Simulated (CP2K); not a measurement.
**C3H9SSi (SMILES C[C](C)S[SiH3]): PM3**

Aim: the vertical electron affinity of C3H9SSi at PM3, from 2 runs. 

The results are computed with CP2K 2026.2.

2 further runs of the same task are left out: 2 that didn't finish.

**1. The system as given**

C3H9SSi: 14 atoms, total charge 0, spin state doublet. As SMILES, `C[C](C)S[SiH3]`. The coordinates come from a GFN2-xTB relaxation. This is one conformer, not always the lowest.

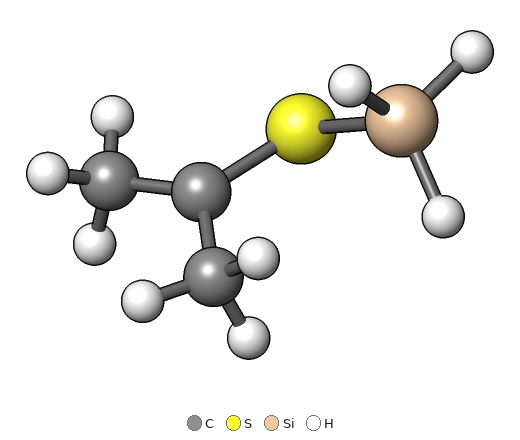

Viewed from a chosen angle; carbon grey, sulfur yellow, silicon light orange, hydrogen white.

**2. A single-point energy at PM3**

The input, calc.inp:

```
&global
    project calc
    run_type ENERGY
    print_level MEDIUM
&end global
&force_eval
    method QUICKSTEP
    &dft
        charge 0
        multiplicity 2
        uks T
        &qs
            method PM3
            eps_default 1.0E-10
            &se
                &coulomb
                    cutoff [angstrom] 50
                    rc_range [angstrom] 0
                &end coulomb
                &exchange
                    cutoff [angstrom] 50
                    rc_range [angstrom] 0
                &end exchange
            &end se
        &end qs
        &poisson
            periodic NONE
            poisson_solver ANALYTIC
        &end poisson
        &scf
            scf_guess ATOMIC
            eps_scf 1.0E-07
            max_scf 50
            &ot ON
                minimizer DIIS
                preconditioner FULL_ALL
            &end ot
            &outer_scf
                eps_scf 1.0E-07
                max_scf 10
            &end outer_scf
        &end scf
        &print
            &moments
                periodic F
                reference COM
                max_moment 1
            &end moments
            &mo_cubes
                nlumo 5
                nhomo -1
                write_cube F
            &end mo_cubes
            &hirshfeld OFF
            &end hirshfeld
        &end print
    &end dft
    &subsys
        &cell
            abc [angstrom] 19.6 20.8 21.3
            periodic NONE
        &end cell
        &coord
            C     -1.183200     1.531200     0.977260
            C     -0.386310     0.445650     0.346780
            C      0.636820    -0.271090     1.152220
            S     -1.033810    -0.265310    -1.093620
            Si     0.626510    -1.233540    -2.074520
            H     -0.526470     2.338490     1.309420
            H     -1.903940     1.932430     0.269920
            H     -1.727560     1.173620     1.857830
            H      0.227370    -1.174380     1.620640
            H      1.001660     0.380630     1.944950
            H      1.483910    -0.583040     0.536170
            H      1.008360    -2.420420    -1.316000
            H      1.737470    -0.294080    -2.169940
            H      0.039170    -1.560150    -3.361110
        &end coord
        &topology
            &center_coordinates
            &end center_coordinates
        &end topology
    &end subsys
&end force_eval
```

On the command line:

```
$ OMP_NUM_THREADS=1 cp2k.psmp -i calc.inp > calc.out 2>&1
```

Log, shortened:

```text
CP2K| version string:                                       CP2K version 2026.2
[...]
 GLOBAL| Method name                                                        CP2K
[...]
 GLOBAL| Run type                                                         ENERGY
[...]
                             - Atoms:                                         14
[...]
                             - Spherical basis functions:                     29
[...]
 Number of electrons:                                                         16
[...]
     1 OT DIIS     0.15E+00    0.0     0.15755491       -21.7075650464 -2.17E+01
[...]
    20 OT DIIS     0.15E+00    0.0     0.00000005       -27.6474236153 -1.11E-11
  *** SCF run converged in    20 steps ***
  Core-core repulsion energy [eV]:                           2133.30661538043796
  Core Hamiltonian energy [eV]:                             -1097.74841242849106
  Two-electron integral energy [eV]:                        -3575.76571918703576
  Electronic energy [eV]:                                   -2885.63127202200894
  Total energy [eV]:                                         -752.32465664157098
  Atomic reference energy [eV]:                               752.73688565913949
  Heat of formation [kcal/mol]:                                 9.50622773051139
[...]
 SE_DIPOLE| Moment [Debye]         -1.51825636       0.49751258      -0.43270391
 SE_DIPOLE| Derivative [a.u.]       0.00000000       0.00000000       0.00000000
 *** WARNING in qs_scf_post_se.F:140 :: Printing of MO cube files not ***
 *** implemented for Semi-Empirical method.                           ***
 ENERGY| Total FORCE_EVAL ( QS ) energy [hartree]            -27.647423615330254
[...]
```

Run time: 2.1 s. Hardware: 1 thread of Intel Xeon 6975P-C (Granite Rapids), shared host; peak memory 0.18 GiB.

**3. The singlet anion, same level**

The input, run.inp:

```
&GLOBAL
   PROJECT run
   RUN_TYPE ENERGY
   PRINT_LEVEL MEDIUM
&END GLOBAL

&FORCE_EVAL
   METHOD Quickstep
   &DFT
      CHARGE -1
      MULTIPLICITY 1
      ! Quickstep
      &QS
         METHOD PM3
         EPS_DEFAULT 1.0E-10
         &SE
            &COULOMB
               CUTOFF [angstrom] 50
               RC_RANGE [angstrom] 0
            &END COULOMB
            &EXCHANGE
               CUTOFF [angstrom] 50
               RC_RANGE [angstrom] 0
            &END EXCHANGE
         &END SE
      &END QS
      ! isolated system
      &POISSON
         PERIODIC NONE
         POISSON_SOLVER ANALYTIC
      &END POISSON
      &SCF
         SCF_GUESS ATOMIC
         EPS_SCF 1.0E-07
         MAX_SCF 80
         ADDED_MOS 4
         &DIAGONALIZATION
            ALGORITHM STANDARD
         &END DIAGONALIZATION
         &MIXING
            METHOD DIRECT_P_MIXING
            ALPHA 0.4
         &END MIXING
      &END SCF
      ! extra output
      &PRINT
         &MOMENTS
            PERIODIC F
            REFERENCE COM
            MAX_MOMENT 1
         &END MOMENTS
         &MO ON
            ENERGIES T
            OCCUPATION_NUMBERS T
            NDIGITS 6
            &EACH
               QS_SCF 0
            &END EACH
            ADD_LAST NUMERIC
         &END MO
         &HIRSHFELD OFF
         &END HIRSHFELD
      &END PRINT
   &END DFT
   &SUBSYS
      ! vacuum box
      &CELL
         ABC [angstrom] 19.6 20.8 21.3
         PERIODIC NONE
      &END CELL
      &COORD
         C     -1.183200     1.531200     0.977260
         C     -0.386310     0.445650     0.346780
         C      0.636820    -0.271090     1.152220
         S     -1.033810    -0.265310    -1.093620
         Si     0.626510    -1.233540    -2.074520
         H     -0.526470     2.338490     1.309420
         H     -1.903940     1.932430     0.269920
         H     -1.727560     1.173620     1.857830
         H      0.227370    -1.174380     1.620640
         H      1.001660     0.380630     1.944950
         H      1.483910    -0.583040     0.536170
         H      1.008360    -2.420420    -1.316000
         H      1.737470    -0.294080    -2.169940
         H      0.039170    -1.560150    -3.361110
      &END COORD
      &TOPOLOGY
         &CENTER_COORDINATES
         &END CENTER_COORDINATES
      &END TOPOLOGY
   &END SUBSYS
&END FORCE_EVAL
```

On the command line:

```
$ OMP_NUM_THREADS=1 cp2k.psmp run.inp > run.out
```

Log, shortened:

```text
CP2K| version string:                                       CP2K version 2026.2
[...]
 GLOBAL| Method name                                                        CP2K
[...]
 GLOBAL| Run type                                                         ENERGY
[...]
                             - Atoms:                                         14
[...]
                             - Spherical basis functions:                     29
[...]
 Number of electrons:                                                         32
[...]
     1 P_Mix/Diag. 0.40E+00    0.0     0.86975826       -20.2575528238 -2.03E+01
[...]
    29 DIIS/Diag.  0.37E-07    0.0     0.00000003       -27.6734110457 -1.14E-13
  *** SCF run converged in    29 steps ***
  Core-core repulsion energy [eV]:                           2133.30661538043796
  Core Hamiltonian energy [eV]:                             -1118.89463021910092
  Two-electron integral energy [eV]:                        -3534.88759149264206
  Electronic energy [eV]:                                   -2886.33842596542218
  Total energy [eV]:                                         -753.03181058498421
  Atomic reference energy [eV]:                               752.73688565913949
  Heat of formation [kcal/mol]:                                -6.80113089811391
[...]
 SE_DIPOLE| Moment [Debye]         -0.83787948       0.00538962      -0.96925046
 SE_DIPOLE| Derivative [a.u.]       0.00000000       0.00000000       0.00000000
 ENERGY| Total FORCE_EVAL ( QS ) energy [hartree]            -27.673411045706487
[...]
```

It took 0.93 s on 1 thread of Intel Xeon 6975P-C (Granite Rapids), shared host; peak memory 0.19 GiB.

**4. What came out**

Level: PM3.

| quantity | value |
| --- | --- |
| doublet C3H9SSi: total energy | -27.64742 Eh |
| doublet C3H9SSi: dipole moment | 1.66 D |
| doublet C3H9SSi: heat of formation | 9.5 kcal/mol |
| singlet anion: total energy | -27.67341 Eh |
| singlet anion: HOMO energy | -1.44 eV |
| singlet anion: LUMO energy | 4.08 eV |
| singlet anion: HOMO–LUMO gap | 5.53 eV |
| singlet anion: heat of formation | -6.8 kcal/mol |
| vertical electron affinity (to the singlet anion) | 0.707 eV |

At fixed nuclei the extra electron is bound by 0.71 eV (16.3 kcal/mol). A minimal valence basis can't be trusted even for the sign of an electron affinity.
